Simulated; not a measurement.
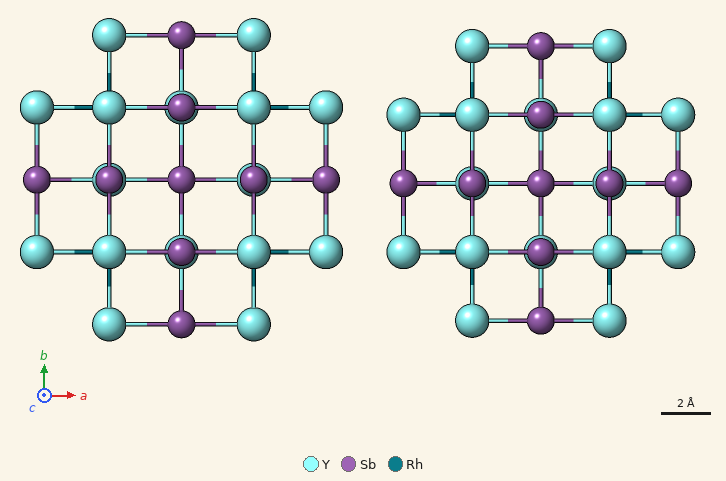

Two geometries of crystalline Y3Sb3Rh (built on the Ca3PCl3 type) (coarse preliminary run), drawn at one scale. One is the start of a relaxation, the other its converged end. The picture is a ball-and-stick view of the cell of the calculation, seen along the c axis.

These are results of DFT PBE, scalar-relativistic, plane waves, PAW, not measurements. (plane-wave cutoff 420 eV; k-point mesh 4 × 4 × 4; occupations gaussian; smearing width 0.1 eV; no spin polarisation; cell and atoms relaxed; force threshold 0.04 eV/Å; at most 70 steps)

### Which geometry has the lower energy?

The left one is the relaxed one. Case: Ca3PCl3 type (Pm-3m, No. 221). The energy falls by 150 meV per atom in 2 accepted moves (3 points after the start). All forces vanish by symmetry, so only the cell relaxes. The pressure goes from 11.97 to 0.19 GPa. The SCF was repeated once at an unchanged geometry on a basis and grid sized afresh for the cell, which shifted the energy by 0.5 meV per atom at most. The atoms keep their places relative to the cell (all moves are under 0.005 Å). Cell: a = b = c 5.712 → 6.016 Å (+5.3 %). Volume +16.8 %. Near-neighbour distances that change, for instance: Rh–Y 2.856 → 3.008 Å, Sb–Y 2.856 → 3.008 Å. The space group stays Pm-3m (No. 221).

Run time: the PBE cell relaxation behind this (7 atoms in its input) needed 39 s of wall time on one thread of Arm Neoverse V1, with a peak memory of 0.52 GiB. Launch command: `dft run input.yaml --threads 1 --pin off --max-ram 2560MiB --backend cpu --events-out ev --progress --plain --runs-dir out`. The host was shared with other jobs. The program was a development build.
